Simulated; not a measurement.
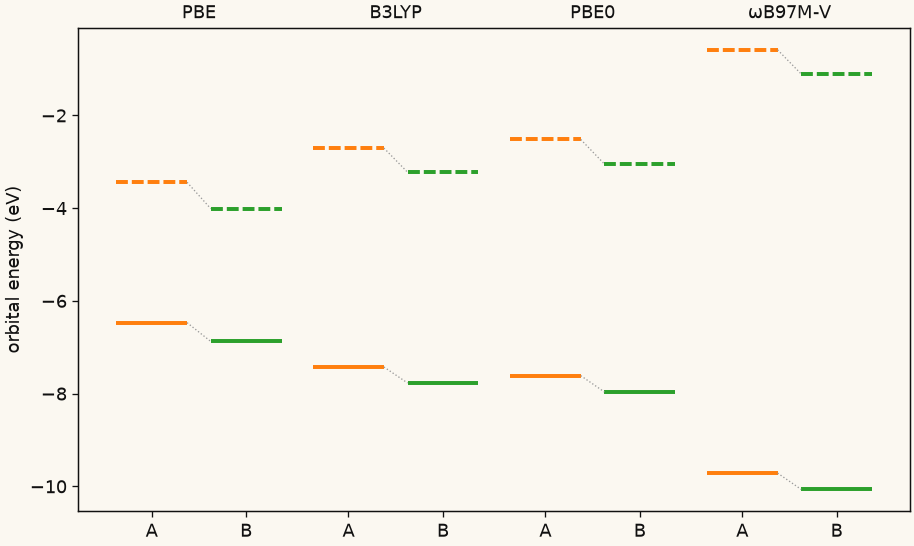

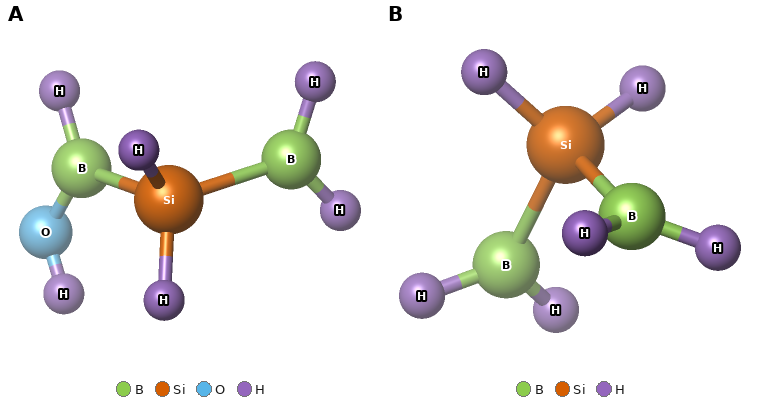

One change: A, B₂SiH₆O (SMILES B[SiH2]BO), becomes B, B₂SiH₆ (SMILES B[SiH2]B). OH on B is replaced by H. HOMO (solid) and LUMO (dashed) computed in def2-TZVPP at PBE0-D4/def2-TZVP geometries, both minima by their frequencies, gas phase.

Q: What does the change do to HOMO and LUMO?

A: PBE: the HOMO falls by 0.40 eV, the LUMO falls by 0.57 eV, and the separation goes from 3.03 to 2.86 eV. B3LYP: the HOMO falls by 0.34 eV, the LUMO falls by 0.52 eV, and the separation goes from 4.72 to 4.55 eV. PBE0: the HOMO falls by 0.35 eV, the LUMO falls by 0.53 eV, and the separation goes from 5.09 to 4.92 eV. ωB97M-V: the HOMO falls by 0.35 eV, the LUMO falls by 0.52 eV, and the separation goes from 9.13 to 8.96 eV.

Q: Do the functionals agree on the effect?

A: They agree on the direction for both levels; the HOMO shift lies between −0.40 and −0.34 eV and the LUMO shift between −0.57 and −0.52 eV, while the separations themselves differ by up to 6.1 eV between functionals.

Caveats: one conformer of each flexible molecule.
